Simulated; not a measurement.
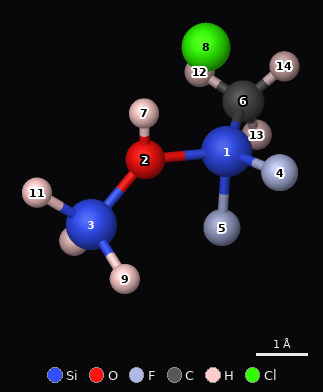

This is the input geometry for a constrained relaxation of CH7ClF2OSi2. A ball-and-stick model, seen from a free direction.

The reaction that was planned forms Si1–Cl8, O2–H7 and breaks Si1–O2, H7–Cl8 (atoms numbered from 1 in input order).

The calculation used RKS PBE0-D4/def2-SVP.

Input file:
```yaml
crystal:
  periodic: [false, false, false]
  atoms:
    - {symbol: Si, position_ang: [0.069800, 0.830500, 0.366700]}
    - {symbol: O, position_ang: [0.677800, -0.690100, -0.281200]}
    - {symbol: Si, position_ang: [0.759200, -1.310200, -1.842500]}
    - {symbol: F, position_ang: [1.260800, 1.897400, 0.309800]}
    - {symbol: F, position_ang: [-0.507700, 1.242500, -1.105700]}
    - {symbol: C, position_ang: [-1.504100, 0.918300, 1.397900]}
    - {symbol: H, position_ang: [1.140100, -1.027100, 0.586200]}
    - {symbol: Cl, position_ang: [1.238600, -0.272300, 2.221500]}
    - {symbol: H, position_ang: [1.532600, -0.382600, -2.651200]}
    - {symbol: H, position_ang: [-0.624100, -1.457000, -2.269300]}
    - {symbol: H, position_ang: [1.434300, -2.574000, -1.568100]}
    - {symbol: H, position_ang: [-1.860700, -0.067800, 1.678000]}
    - {symbol: H, position_ang: [-2.287000, 1.423500, 0.842300]}
    - {symbol: H, position_ang: [-1.329600, 1.468700, 2.315500]}
basis:
  gaussian: {orbitals: def2-SVP}
hamiltonian: {xc: pbe0, dispersion: d4}
relax: {f_tol: 0.04, max_steps: 150, escape_saddle: false, constraints: [{distance: [0, 7]}, {distance: [1, 6]}, {distance: [0, 1]}, {distance: [6, 7]}]}
```

Run as
```bash
dft run in.yaml --threads 4 --pin off --events-out ev --progress --plain --max-ram 41984MiB --backend cpu
```

**What does the optimiser find from here?**

Over 6 geometry steps the energy falls by 19.2 kJ/mol. The largest force component left free by the constraints goes from 0.88 to 0.02 eV/Å. F5 moves most after the best rigid fit: 0.19 Å. Largest moves by element: F 0.19 Å, H 0.16 Å, O 0.09 Å, Cl 0.08 Å, C 0.05 Å, Si 0.03 Å. Some distances before and after: O2–Si3 1.682 → 1.747 Å, Si1–C6 1.884 → 1.843 Å, Si1–F5 1.634 → 1.666 Å, Si3–H11 1.459 → 1.486 Å. Bond angles that change, for instance: F4–Si1–C6 127.6° → 121.3°, O2–Si1–F4 107.8° → 112.9°, Si1–O2–Si3 132.6° → 127.6°. The run took about 70 core-seconds on a shared host.

Step by step:

```tsv
step	E − E(0), kJ/mol	largest force component, eV/Å
0	0.00	0.8838
1	-13.95	0.6976
2	-17.62	0.3051
3	-18.59	0.2577
4	-18.90	0.1115
5	-19.19	0.0455
6	-19.23	0.0201
```

The structure at the end:

```xyz
14

Si    0.0746    0.8145    0.3932
O     0.7027   -0.7208   -0.1983
Si    0.7312   -1.2974   -1.8476
F     1.1825    1.9849    0.4003
F    -0.4928    1.0627   -1.1534
C    -1.4785    0.9600    1.3752
H     1.1652   -1.0521    0.6712
Cl    1.2079   -0.2553    2.2889
H     1.4718   -0.3210   -2.6768
H    -0.6673   -1.5217   -2.2781
H     1.4769   -2.5766   -1.7196
H    -1.8582   -0.0476    1.6023
H    -2.2405    1.5145    0.8084
H    -1.2755    1.4557    2.3342
```

The end point in the same view:

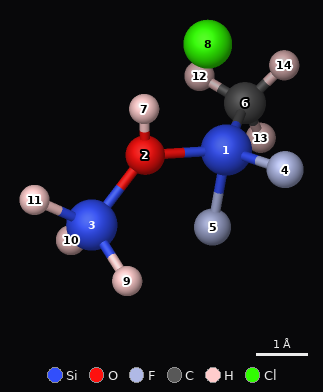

Hardware: 4 threads of AMD EPYC 7R13. The machine was shared with other jobs. The program was a development build.
